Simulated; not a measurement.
## Run report: SiH$_{5}$ClO, molecular dynamics (part 1 of 3)

System: SiH$_{5}$ClO.
Method: RKS LDA/6-31G*.

It belongs to a series of runs on one base structure; here: dynamics from the highest image of the converged band. Figures and captions count atoms from 1; the log counts them from 0 in places.

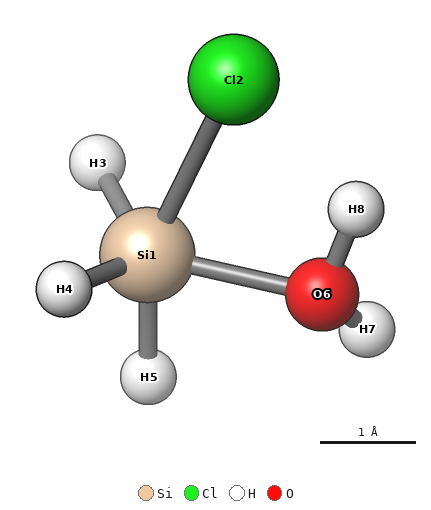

The structure as given in the input (ball-and-stick view, seen at a tilt; atoms are numbered from 1 in the order of the input). Bond lengths as drawn: Cl–Si 2.37 Å, H–O 0.99 to 1.03 Å, H–Si 1.49 to 1.53 Å and O–Si 1.90 Å.

The input
```yaml
crystal:
  periodic: [false, false, false]
  atoms:
    - { symbol: Si, position_ang: [-0.191919, 0.111073, -0.066403] }
    - { symbol: Cl, position_ang: [0.031634, 0.761166, 2.200427] }
    - { symbol: H, position_ang: [1.085022, -0.656893, 0.083766] }
    - { symbol: H, position_ang: [-0.109777, 1.526789, -0.528865] }
    - { symbol: H, position_ang: [-0.800349, -0.605368, -1.271993] }
    - { symbol: O, position_ang: [-1.846508, -0.3402, 0.762415] }
    - { symbol: H, position_ang: [-2.208207, -1.228602, 0.536289] }
    - { symbol: H, position_ang: [-1.616894, -0.197664, 1.752067] }
basis:
  gaussian: { orbitals: "6-31G*" }
hamiltonian:
  xc: lda
md:
  timestep: 0.5
  n_steps: 200
  ensemble: nve
  temperature: 100.0
  initial_velocities: maxwell_boltzmann
  seed: 2934
```

Machine: 1 thread of Arm Neoverse V1, 24 GiB of memory available, shared host.

Launch command:
```bash
dft run input.yaml --threads 1 --pin off --max-ram 2048MiB --backend cpu --events-out ev --progress --plain --runs-dir out
```

The program's output
```
Engine: dft, aarch64-unknown-linux-gnu
Functional definition: SPW92
  exchange = slater_x
  correlation = pw_c
800 factors; their error is unknown
mean field evaluation 1: about -22436.2998 eV, gradient 4.3e1 eV
mean field evaluation 2: about -22429.1504 eV, gradient 7.8e1 eV
mean field evaluation 4: about -22439.7185 eV, gradient 3.4e0 eV
mean field evaluation 8: about -22439.7539 eV, gradient 3.9e-2 eV
mean field -22439.70497066 eV, -824.6439474934 hartree, gradient 6.5e-5 eV, S^2 0.000000; 0 other end points of the search recorded, 0 dependent functions left out
the calculation of the forces begins
reference -22439.70500015 eV, -824.6439485772 hartree; 22, 22 occupied and 41, 41 virtual orbitals, 800 factors
md step     0: t =     0.00 fs  T =   100.0 K  F+E_penalty+E_count = -22439.70497066 eV  E_kin = 0.077556 eV  conserved = -22439.62741466 eV  (23 SCF iters)
these checks for a lower state are left out or cut short: starts, cluster_reference, orbital_swaps, neighbouring_geometries, increment
800 factors; their error is unknown
mean field evaluation 16: about -22439.7522 eV, gradient 4.9e-1 eV
mean field -22439.70427335 eV, -824.6439218678 hartree, gradient 1.9e-5 eV, S^2 0.000000; 0 other end points of the search recorded, 0 dependent functions left out
the calculation of the forces begins
reference -22439.70430285 eV, -824.6439229518 hartree; 22, 22 occupied and 41, 41 virtual orbitals, 800 factors
md step     1: t =     0.50 fs  T =    99.1 K  F+E_penalty+E_count = -22439.70427335 eV  E_kin = 0.076866 eV  conserved = -22439.62740705 eV  (27 SCF iters)
[... from here on the SCF iterations and repeated set-up lines of each step are left out, up to the last step ...]
md step     2: t =     1.00 fs  T =    96.5 K  F+E_penalty+E_count = -22439.70222290 eV  E_kin = 0.074836 eV  conserved = -22439.62738724 eV  (27 SCF iters)
md step     3: t =     1.50 fs  T =    92.5 K  F+E_penalty+E_count = -22439.69912646 eV  E_kin = 0.071765 eV  conserved = -22439.62736115 eV  (27 SCF iters)
md step     4: t =     2.00 fs  T =    87.7 K  F+E_penalty+E_count = -22439.69539010 eV  E_kin = 0.068054 eV  conserved = -22439.62733632 eV  (27 SCF iters)
md step     5: t =     2.50 fs  T =    82.6 K  F+E_penalty+E_count = -22439.69140252 eV  E_kin = 0.064084 eV  conserved = -22439.62731883 eV  (27 SCF iters)
md step     6: t =     3.00 fs  T =    77.5 K  F+E_penalty+E_count = -22439.68744133 eV  E_kin = 0.060130 eV  conserved = -22439.62731090 eV  (27 SCF iters)
md step     7: t =     3.50 fs  T =    72.6 K  F+E_penalty+E_count = -22439.68363830 eV  E_kin = 0.056328 eV  conserved = -22439.62731044 eV  (27 SCF iters)
md step     8: t =     4.00 fs  T =    67.9 K  F+E_penalty+E_count = -22439.68001064 eV  E_kin = 0.052698 eV  conserved = -22439.62731260 eV  (27 SCF iters)
md step     9: t =     4.50 fs  T =    63.5 K  F+E_penalty+E_count = -22439.67653496 eV  E_kin = 0.049223 eV  conserved = -22439.62731236 eV  (27 SCF iters)
md step    10: t =     5.00 fs  T =    59.2 K  F+E_penalty+E_count = -22439.67322398 eV  E_kin = 0.045917 eV  conserved = -22439.62730698 eV  (27 SCF iters)
md step    11: t =     5.50 fs  T =    55.3 K  F+E_penalty+E_count = -22439.67016988 eV  E_kin = 0.042873 eV  conserved = -22439.62729670 eV  (27 SCF iters)
md step    12: t =     6.00 fs  T =    51.9 K  F+E_penalty+E_count = -22439.66753954 eV  E_kin = 0.040255 eV  conserved = -22439.62728461 eV  (22 SCF iters)
md step    13: t =     6.50 fs  T =    49.3 K  F+E_penalty+E_count = -22439.66552712 eV  E_kin = 0.038252 eV  conserved = -22439.62727495 eV  (21 SCF iters)
md step    14: t =     7.00 fs  T =    47.7 K  F+E_penalty+E_count = -22439.66428783 eV  E_kin = 0.037016 eV  conserved = -22439.62727141 eV  (21 SCF iters)
md step    15: t =     7.50 fs  T =    47.2 K  F+E_penalty+E_count = -22439.66388026 eV  E_kin = 0.036605 eV  conserved = -22439.62727570 eV  (21 SCF iters)
md step    16: t =     8.00 fs  T =    47.6 K  F+E_penalty+E_count = -22439.66423974 eV  E_kin = 0.036953 eV  conserved = -22439.62728691 eV  (20 SCF iters)
md step    17: t =     8.50 fs  T =    48.9 K  F+E_penalty+E_count = -22439.66519230 eV  E_kin = 0.037890 eV  conserved = -22439.62730191 eV  (21 SCF iters)
md step    18: t =     9.00 fs  T =    50.5 K  F+E_penalty+E_count = -22439.66650369 eV  E_kin = 0.039187 eV  conserved = -22439.62731654 eV  (24 SCF iters)
md step    19: t =     9.50 fs  T =    52.4 K  F+E_penalty+E_count = -22439.66794402 eV  E_kin = 0.040617 eV  conserved = -22439.62732728 eV  (21 SCF iters)
md step    20: t =    10.00 fs  T =    54.2 K  F+E_penalty+E_count = -22439.66934204 eV  E_kin = 0.042009 eV  conserved = -22439.62733270 eV  (22 SCF iters)
md step    21: t =    10.50 fs  T =    55.8 K  F+E_penalty+E_count = -22439.67060737 eV  E_kin = 0.043274 eV  conserved = -22439.62733383 eV  (22 SCF iters)
md step    22: t =    11.00 fs  T =    57.2 K  F+E_penalty+E_count = -22439.67171463 eV  E_kin = 0.044381 eV  conserved = -22439.62733340 eV  (22 SCF iters)
md step    23: t =    11.50 fs  T =    58.4 K  F+E_penalty+E_count = -22439.67266258 eV  E_kin = 0.045329 eV  conserved = -22439.62733403 eV  (22 SCF iters)
md step    24: t =    12.00 fs  T =    59.4 K  F+E_penalty+E_count = -22439.67343484 eV  E_kin = 0.046098 eV  conserved = -22439.62733663 eV  (21 SCF iters)
md step    25: t =    12.50 fs  T =    60.1 K  F+E_penalty+E_count = -22439.67398580 eV  E_kin = 0.046645 eV  conserved = -22439.62734048 eV  (27 SCF iters)
md step    26: t =    13.00 fs  T =    60.5 K  F+E_penalty+E_count = -22439.67425577 eV  E_kin = 0.046913 eV  conserved = -22439.62734273 eV  (27 SCF iters)
md step    27: t =    13.50 fs  T =    60.4 K  F+E_penalty+E_count = -22439.67420712 eV  E_kin = 0.046865 eV  conserved = -22439.62734177 eV  (27 SCF iters)
md step    28: t =    14.00 fs  T =    60.0 K  F+E_penalty+E_count = -22439.67385274 eV  E_kin = 0.046516 eV  conserved = -22439.62733704 eV  (27 SCF iters)
md step    29: t =    14.50 fs  T =    59.2 K  F+E_penalty+E_count = -22439.67326520 eV  E_kin = 0.045936 eV  conserved = -22439.62732951 eV  (27 SCF iters)
md step    30: t =    15.00 fs  T =    58.3 K  F+E_penalty+E_count = -22439.67256163 eV  E_kin = 0.045240 eV  conserved = -22439.62732115 eV  (27 SCF iters)
md step    31: t =    15.50 fs  T =    57.5 K  F+E_penalty+E_count = -22439.67187367 eV  E_kin = 0.044560 eV  conserved = -22439.62731379 eV  (22 SCF iters)
md step    32: t =    16.00 fs  T =    56.7 K  F+E_penalty+E_count = -22439.67131685 eV  E_kin = 0.044008 eV  conserved = -22439.62730871 eV  (22 SCF iters)
md step    33: t =    16.50 fs  T =    56.3 K  F+E_penalty+E_count = -22439.67097067 eV  E_kin = 0.043665 eV  conserved = -22439.62730602 eV  (22 SCF iters)
md step    34: t =    17.00 fs  T =    56.2 K  F+E_penalty+E_count = -22439.67087673 eV  E_kin = 0.043572 eV  conserved = -22439.62730489 eV  (21 SCF iters)
md step    35: t =    17.50 fs  T =    56.4 K  F+E_penalty+E_count = -22439.67105343 eV  E_kin = 0.043750 eV  conserved = -22439.62730361 eV  (21 SCF iters)
md step    36: t =    18.00 fs  T =    57.0 K  F+E_penalty+E_count = -22439.67152117 eV  E_kin = 0.044220 eV  conserved = -22439.62730092 eV  (21 SCF iters)
md step    37: t =    18.50 fs  T =    58.1 K  F+E_penalty+E_count = -22439.67232254 eV  E_kin = 0.045026 eV  conserved = -22439.62729665 eV  (21 SCF iters)
md step    38: t =    19.00 fs  T =    59.6 K  F+E_penalty+E_count = -22439.67352348 eV  E_kin = 0.046231 eV  conserved = -22439.62729254 eV  (21 SCF iters)
md step    39: t =    19.50 fs  T =    61.8 K  F+E_penalty+E_count = -22439.67518563 eV  E_kin = 0.047894 eV  conserved = -22439.62729179 eV  (24 SCF iters)
md step    40: t =    20.00 fs  T =    64.5 K  F+E_penalty+E_count = -22439.67731573 eV  E_kin = 0.050018 eV  conserved = -22439.62729791 eV  (21 SCF iters)
md step    41: t =    20.50 fs  T =    67.7 K  F+E_penalty+E_count = -22439.67981316 eV  E_kin = 0.052501 eV  conserved = -22439.62731244 eV  (22 SCF iters)
md step    42: t =    21.00 fs  T =    71.1 K  F+E_penalty+E_count = -22439.68244693 eV  E_kin = 0.055113 eV  conserved = -22439.62733359 eV  (26 SCF iters)
md step    43: t =    21.50 fs  T =    74.2 K  F+E_penalty+E_count = -22439.68488388 eV  E_kin = 0.057527 eV  conserved = -22439.62735644 eV  (27 SCF iters)
md step    44: t =    22.00 fs  T =    76.6 K  F+E_penalty+E_count = -22439.68676661 eV  E_kin = 0.059392 eV  conserved = -22439.62737438 eV  (27 SCF iters)
md step    45: t =    22.50 fs  T =    77.9 K  F+E_penalty+E_count = -22439.68781529 eV  E_kin = 0.060433 eV  conserved = -22439.62738216 eV  (27 SCF iters)
md step    46: t =    23.00 fs  T =    78.1 K  F+E_penalty+E_count = -22439.68791063 eV  E_kin = 0.060533 eV  conserved = -22439.62737766 eV  (27 SCF iters)
md step    47: t =    23.50 fs  T =    77.1 K  F+E_penalty+E_count = -22439.68712559 eV  E_kin = 0.059763 eV  conserved = -22439.62736304 eV  (27 SCF iters)
md step    48: t =    24.00 fs  T =    75.2 K  F+E_penalty+E_count = -22439.68569216 eV  E_kin = 0.058349 eV  conserved = -22439.62734356 eV  (27 SCF iters)
md step    49: t =    24.50 fs  T =    73.0 K  F+E_penalty+E_count = -22439.68391898 eV  E_kin = 0.056593 eV  conserved = -22439.62732557 eV  (27 SCF iters)
md step    50: t =    25.00 fs  T =    70.6 K  F+E_penalty+E_count = -22439.68209288 eV  E_kin = 0.054779 eV  conserved = -22439.62731390 eV  (27 SCF iters)
md step    51: t =    25.50 fs  T =    68.5 K  F+E_penalty+E_count = -22439.68040317 eV  E_kin = 0.053093 eV  conserved = -22439.62731021 eV  (27 SCF iters)
md step    52: t =    26.00 fs  T =    66.5 K  F+E_penalty+E_count = -22439.67891570 eV  E_kin = 0.051603 eV  conserved = -22439.62731251 eV  (27 SCF iters)
md step    53: t =    26.50 fs  T =    64.8 K  F+E_penalty+E_count = -22439.67760319 eV  E_kin = 0.050287 eV  conserved = -22439.62731623 eV  (27 SCF iters)
md step    54: t =    27.00 fs  T =    63.3 K  F+E_penalty+E_count = -22439.67641509 eV  E_kin = 0.049099 eV  conserved = -22439.62731626 eV  (27 SCF iters)
md step    55: t =    27.50 fs  T =    61.9 K  F+E_penalty+E_count = -22439.67535498 eV  E_kin = 0.048045 eV  conserved = -22439.62730979 eV  (27 SCF iters)
md step    56: t =    28.00 fs  T =    60.9 K  F+E_penalty+E_count = -22439.67452787 eV  E_kin = 0.047231 eV  conserved = -22439.62729685 eV  (27 SCF iters)
md step    57: t =    28.50 fs  T =    60.4 K  F+E_penalty+E_count = -22439.67413710 eV  E_kin = 0.046856 eV  conserved = -22439.62728109 eV  (22 SCF iters)
md step    58: t =    29.00 fs  T =    60.8 K  F+E_penalty+E_count = -22439.67442737 eV  E_kin = 0.047159 eV  conserved = -22439.62726834 eV  (24 SCF iters)
md step    59: t =    29.50 fs  T =    62.3 K  F+E_penalty+E_count = -22439.67559663 eV  E_kin = 0.048333 eV  conserved = -22439.62726395 eV  (21 SCF iters)
md step    60: t =    30.00 fs  T =    65.0 K  F+E_penalty+E_count = -22439.67771448 eV  E_kin = 0.050444 eV  conserved = -22439.62727014 eV  (21 SCF iters)
md step    61: t =    30.50 fs  T =    68.8 K  F+E_penalty+E_count = -22439.68068325 eV  E_kin = 0.053397 eV  conserved = -22439.62728597 eV  (21 SCF iters)
md step    62: t =    31.00 fs  T =    73.4 K  F+E_penalty+E_count = -22439.68425470 eV  E_kin = 0.056947 eV  conserved = -22439.62730729 eV  (22 SCF iters)
md step    63: t =    31.50 fs  T =    78.4 K  F+E_penalty+E_count = -22439.68809540 eV  E_kin = 0.060767 eV  conserved = -22439.62732868 eV  (27 SCF iters)
md step    64: t =    32.00 fs  T =    83.2 K  F+E_penalty+E_count = -22439.69187185 eV  E_kin = 0.064526 eV  conserved = -22439.62734550 eV  (27 SCF iters)
md step    65: t =    32.50 fs  T =    87.6 K  F+E_penalty+E_count = -22439.69532305 eV  E_kin = 0.067968 eV  conserved = -22439.62735519 eV  (27 SCF iters)
md step    66: t =    33.00 fs  T =    91.5 K  F+E_penalty+E_count = -22439.69829884 eV  E_kin = 0.070941 eV  conserved = -22439.62735804 eV  (27 SCF iters)
md step    67: t =    33.50 fs  T =    94.6 K  F+E_penalty+E_count = -22439.70075611 eV  E_kin = 0.073400 eV  conserved = -22439.62735642 eV  (27 SCF iters)
md step    68: t =    34.00 fs  T =    97.2 K  F+E_penalty+E_count = -22439.70272163 eV  E_kin = 0.075368 eV  conserved = -22439.62735372 eV  (27 SCF iters)
md step    69: t =    34.50 fs  T =    99.1 K  F+E_penalty+E_count = -22439.70423845 eV  E_kin = 0.076886 eV  conserved = -22439.62735280 eV  (27 SCF iters)
md step    70: t =    35.00 fs  T =   100.5 K  F+E_penalty+E_count = -22439.70531840 eV  E_kin = 0.077963 eV  conserved = -22439.62735528 eV  (27 SCF iters)
md step    71: t =    35.50 fs  T =   101.3 K  F+E_penalty+E_count = -22439.70591889 eV  E_kin = 0.078559 eV  conserved = -22439.62736027 eV  (27 SCF iters)
md step    72: t =    36.00 fs  T =   101.3 K  F+E_penalty+E_count = -22439.70595819 eV  E_kin = 0.078593 eV  conserved = -22439.62736470 eV  (26 SCF iters)
md step    73: t =    36.50 fs  T =   100.6 K  F+E_penalty+E_count = -22439.70536507 eV  E_kin = 0.078001 eV  conserved = -22439.62736441 eV  (26 SCF iters)
md step    74: t =    37.00 fs  T =    99.0 K  F+E_penalty+E_count = -22439.70414391 eV  E_kin = 0.076788 eV  conserved = -22439.62735621 eV  (27 SCF iters)
md step    75: t =    37.50 fs  T =    96.8 K  F+E_penalty+E_count = -22439.70242370 eV  E_kin = 0.075084 eV  conserved = -22439.62733973 eV  (27 SCF iters)
md step    76: t =    38.00 fs  T =    94.3 K  F+E_penalty+E_count = -22439.70046332 eV  E_kin = 0.073145 eV  conserved = -22439.62731803 eV  (27 SCF iters)
md step    77: t =    38.50 fs  T =    91.9 K  F+E_penalty+E_count = -22439.69860483 eV  E_kin = 0.071309 eV  conserved = -22439.62729614 eV  (24 SCF iters)
md step    78: t =    39.00 fs  T =    90.1 K  F+E_penalty+E_count = -22439.69719403 eV  E_kin = 0.069915 eV  conserved = -22439.62727893 eV  (21 SCF iters)
md step    79: t =    39.50 fs  T =    89.3 K  F+E_penalty+E_count = -22439.69650427 eV  E_kin = 0.069235 eV  conserved = -22439.62726913 eV  (21 SCF iters)
md step    80: t =    40.00 fs  T =    89.5 K  F+E_penalty+E_count = -22439.69669506 eV  E_kin = 0.069429 eV  conserved = -22439.62726619 eV  (21 SCF iters)
md step    81: t =    40.50 fs  T =    91.0 K  F+E_penalty+E_count = -22439.69781765 eV  E_kin = 0.070550 eV  conserved = -22439.62726773 eV  (21 SCF iters)
md step    82: t =    41.00 fs  T =    93.6 K  F+E_penalty+E_count = -22439.69985022 eV  E_kin = 0.072579 eV  conserved = -22439.62727132 eV  (21 SCF iters)
md step    83: t =    41.50 fs  T =    97.3 K  F+E_penalty+E_count = -22439.70273527 eV  E_kin = 0.075459 eV  conserved = -22439.62727583 eV  (22 SCF iters)
md step    84: t =    42.00 fs  T =   102.0 K  F+E_penalty+E_count = -22439.70639718 eV  E_kin = 0.079115 eV  conserved = -22439.62728205 eV  (27 SCF iters)
md step    85: t =    42.50 fs  T =   107.6 K  F+E_penalty+E_count = -22439.71073441 eV  E_kin = 0.083443 eV  conserved = -22439.62729129 eV  (27 SCF iters)
md step    86: t =    43.00 fs  T =   113.8 K  F+E_penalty+E_count = -22439.71559967 eV  E_kin = 0.088295 eV  conserved = -22439.62730430 eV  (26 SCF iters)
md step    87: t =    43.50 fs  T =   120.5 K  F+E_penalty+E_count = -22439.72078711 eV  E_kin = 0.093466 eV  conserved = -22439.62732071 eV  (27 SCF iters)
md step    88: t =    44.00 fs  T =   127.3 K  F+E_penalty+E_count = -22439.72603961 eV  E_kin = 0.098701 eV  conserved = -22439.62733835 eV  (26 SCF iters)
md step    89: t =    44.50 fs  T =   133.7 K  F+E_penalty+E_count = -22439.73108212 eV  E_kin = 0.103728 eV  conserved = -22439.62735393 eV  (27 SCF iters)
md step    90: t =    45.00 fs  T =   139.7 K  F+E_penalty+E_count = -22439.73567153 eV  E_kin = 0.108307 eV  conserved = -22439.62736430 eV  (27 SCF iters)
md step    91: t =    45.50 fs  T =   144.8 K  F+E_penalty+E_count = -22439.73964677 eV  E_kin = 0.112279 eV  conserved = -22439.62736750 eV  (27 SCF iters)
md step    92: t =    46.00 fs  T =   149.1 K  F+E_penalty+E_count = -22439.74296030 eV  E_kin = 0.115597 eV  conserved = -22439.62736289 eV  (25 SCF iters)
md step    93: t =    46.50 fs  T =   152.6 K  F+E_penalty+E_count = -22439.74568105 eV  E_kin = 0.118328 eV  conserved = -22439.62735324 eV  (26 SCF iters)
md step    94: t =    47.00 fs  T =   155.5 K  F+E_penalty+E_count = -22439.74795995 eV  E_kin = 0.120618 eV  conserved = -22439.62734195 eV  (27 SCF iters)
md step    95: t =    47.50 fs  T =   158.1 K  F+E_penalty+E_count = -22439.74997627 eV  E_kin = 0.122644 eV  conserved = -22439.62733229 eV  (27 SCF iters)
md step    96: t =    48.00 fs  T =   160.6 K  F+E_penalty+E_count = -22439.75188475 eV  E_kin = 0.124559 eV  conserved = -22439.62732605 eV  (27 SCF iters)
md step    97: t =    48.50 fs  T =   163.1 K  F+E_penalty+E_count = -22439.75378850 eV  E_kin = 0.126466 eV  conserved = -22439.62732243 eV  (24 SCF iters)
md step    98: t =    49.00 fs  T =   165.6 K  F+E_penalty+E_count = -22439.75575177 eV  E_kin = 0.128433 eV  conserved = -22439.62731844 eV  (27 SCF iters)
md step    99: t =    49.50 fs  T =   168.3 K  F+E_penalty+E_count = -22439.75784470 eV  E_kin = 0.130534 eV  conserved = -22439.62731083 eV  (27 SCF iters)
md step   100: t =    50.00 fs  T =   171.4 K  F+E_penalty+E_count = -22439.76019243 eV  E_kin = 0.132894 eV  conserved = -22439.62729813 eV  (27 SCF iters)
md step   101: t =    50.50 fs  T =   175.0 K  F+E_penalty+E_count = -22439.76299775 eV  E_kin = 0.135716 eV  conserved = -22439.62728173 eV  (27 SCF iters)
md step   102: t =    51.00 fs  T =   179.6 K  F+E_penalty+E_count = -22439.76651918 eV  E_kin = 0.139254 eV  conserved = -22439.62726564 eV  (27 SCF iters)
md step   103: t =    51.50 fs  T =   185.4 K  F+E_penalty+E_count = -22439.77100921 eV  E_kin = 0.143755 eV  conserved = -22439.62725457 eV  (25 SCF iters)
md step   104: t =    52.00 fs  T =   192.6 K  F+E_penalty+E_count = -22439.77663846 eV  E_kin = 0.149386 eV  conserved = -22439.62725291 eV  (26 SCF iters)
md step   105: t =    52.50 fs  T =   201.4 K  F+E_penalty+E_count = -22439.78343258 eV  E_kin = 0.156171 eV  conserved = -22439.62726126 eV  (26 SCF iters)
md step   106: t =    53.00 fs  T =   211.4 K  F+E_penalty+E_count = -22439.79125463 eV  E_kin = 0.163976 eV  conserved = -22439.62727850 eV  (26 SCF iters)
```

Run time: the LDA/6-31G* dynamics run behind this (8 atoms in its input) took 4 min (wall time) on one thread of Arm Neoverse V1. The machine was shared with other jobs. The program was a development build.
